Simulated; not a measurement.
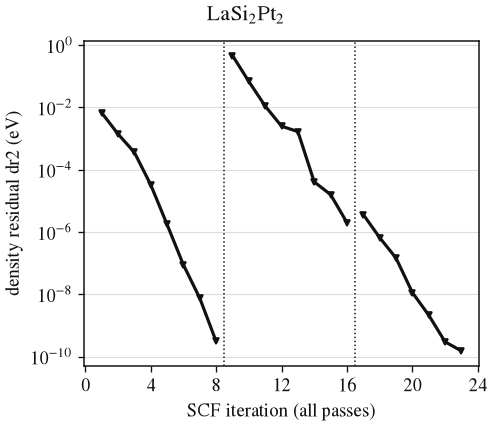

The plot shows the SCF iterations of a calculation: density residual dr2. The run starts with a semilocal functional; after that each stretch between dotted lines is one SCF of the hybrid functional between two exact rebuilds of the exchange operator by the outer loop. The starting density is a sum of atomic densities corrected by a trained network. The program stopped pass 2 early, since the exchange operator was about to change.

Program: an electronic-structure code.

```
crystal:
  lattice:
    - [-2.1389533045, 2.1389533045, 4.9709130453]
    - [2.1389533045, -2.1389533045, 4.9709130453]
    - [2.1389533045, 2.1389533045, -4.9709130453]
  atoms:
    - { symbol: La, position: [0.0, 0.0, 0.0] }
    - { symbol: Pt, position: [0.75, 0.25, 0.5] }
    - { symbol: Pt, position: [0.25, 0.75, 0.5] }
    - { symbol: Si, position: [0.3757300262, 0.3757300262, 0.0] }
    - { symbol: Si, position: [0.6242699738, 0.6242699738, 0.0] }
basis:
  ecutwfc: 420
  ecutrho_ratio: 4
kpoints:
  mp_grid: { grid: [8, 8, 8] }
  band_path:
    path:
      - [[0.0, 0.0, 0.0], [0.0, 0.0, 0.5], [0.25, 0.25, 0.25], [0.0, 0.5, 0.0], [0.0, 0.0, 0.0], [0.5, 0.5, -0.5], [0.2962882, 0.7037118, -0.2962882]]
      - [[-0.2962882, 0.2962882, 0.2962882], [0.0, 0.0, 0.0]]
      - [[0.0, 0.0, 0.5], [-0.0925764, 0.0925764, 0.5]]
      - [[0.5, 0.5, -0.0925764], [0.5, 0.5, -0.5]]
    npoints: 4
hamiltonian:
  xc: hse06
scf:
  occupations: { method: gaussian, width: 0.05 }
  n_extra_bands: 12
output:
  forces: true
  stress: true
  eigenvalues: true
  populations: true
  hubbard: { sites: [{ species: La, l: f }] }
  dos: { projected: true, de: 0.02 }
  bader: false
  write_density: true
  write_potential: true
  elf: true
  volumetric_format: npy
```

Command:
```bash
dft run input.yaml --threads 4 --pin off --max-ram 8192MiB --backend cpu --events-out ev --progress --plain --runs-dir out
```

**How did this run end?**

It did not finish: the time limit cut it off after 23 iterations in all. There are 3 passes, of 8, 8 and 7 iterations. In pass 3, the residual is still falling at the last step (down to 1.5 × 10⁻¹⁰).

**What is the residual at the start and at the end?**

It starts near 7 × 10⁻³ and ends near 2 × 10⁻¹⁰ eV.

Timing: the HSE06 single point behind this (5 atoms in its input) was stopped at its time limit after 11 min of wall time on 4 threads of AMD EPYC 7B13 (Zen 3), with a peak memory of 6.2 GiB. The host was shared, and the program was a development build.
